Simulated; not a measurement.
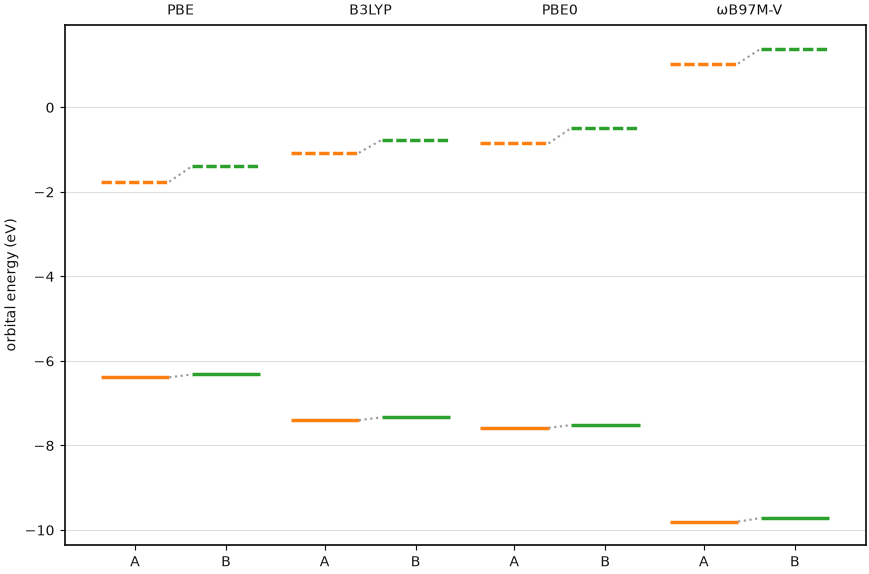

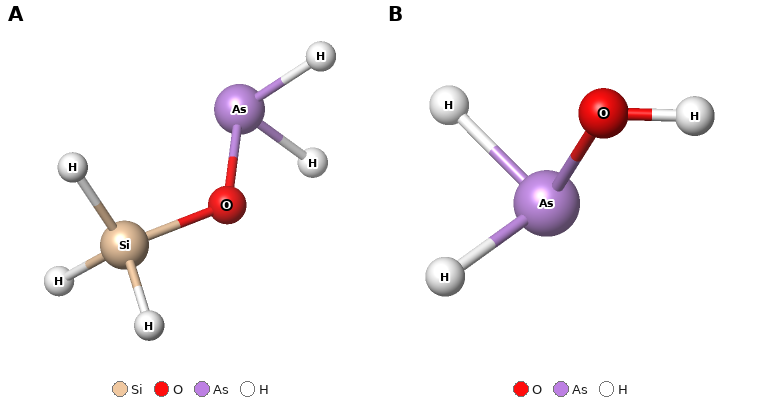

One change: A, SiAsH₅O (SMILES [SiH3]O[AsH2]), becomes B, AsH₃O (SMILES O[AsH2]). SiH₃ on O is replaced by H. HOMO (solid) and LUMO (dashed) computed in def2-TZVPP at PBE0-D4/def2-TZVP geometries, both minima by their frequencies, gas phase. Empty levels above zero depend strongly on the basis.

Question: What does the change do to HOMO and LUMO?

Answer: PBE: the HOMO rises by 0.07 eV, the LUMO rises by 0.37 eV, and the separation goes from 4.63 to 4.93 eV. B3LYP: the HOMO rises by 0.07 eV, the LUMO rises by 0.31 eV, and the separation goes from 6.33 to 6.57 eV. PBE0: the HOMO rises by 0.07 eV, the LUMO rises by 0.37 eV, and the separation goes from 6.73 to 7.03 eV. ωB97M-V: the HOMO rises by 0.08 eV, the LUMO rises by 0.36 eV, and the separation goes from 10.84 to 11.11 eV.

Question: Do the functionals agree on the effect?

Answer: They agree on the direction for both levels; the HOMO shift lies between 0.07 and 0.08 eV and the LUMO shift between 0.31 and 0.37 eV, while the separations themselves differ by up to 6.2 eV between functionals.
